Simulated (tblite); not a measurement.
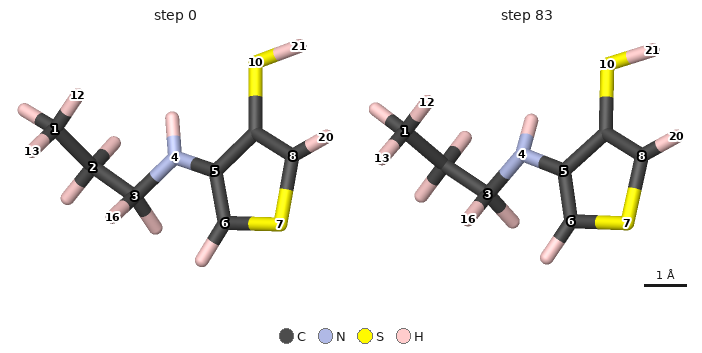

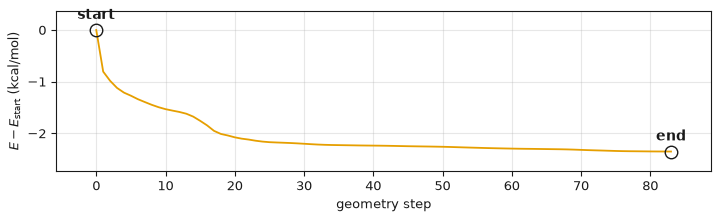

First and last geometry of a relaxation of C7H11NS2, with the history of the run. Style: stick. Shown at a tilt.

These are results of tblite 0.8.0, GFN2-xTB geometry optimisation, gas phase, not measurements. 

### Read the history and describe the run.

It converged. The largest move after the best rigid fit is that of an H atom, 0.26 Å. By element the largest moves are H 0.26 Å, N 0.15 Å, C 0.15 Å, S 0.14 Å. Near-neighbour distances that change, for instance: C–C 1.546 → 1.526 Å, C–C 1.376 → 1.356 Å, C–H 1.106 → 1.087 Å, H–S 1.344 → 1.329 Å. Bond angles that change, for instance: C–N–H 119.9° → 113.7°, N–C–H 111.4° → 107.9°, C–S–H 98.6° → 95.6°. After 83 geometry steps the energy has fallen by 2.35 kcal/mol. The run took 1.1 s on 1 thread of Intel(R) Xeon(R) Processor @ 2.70GHz (shared host).
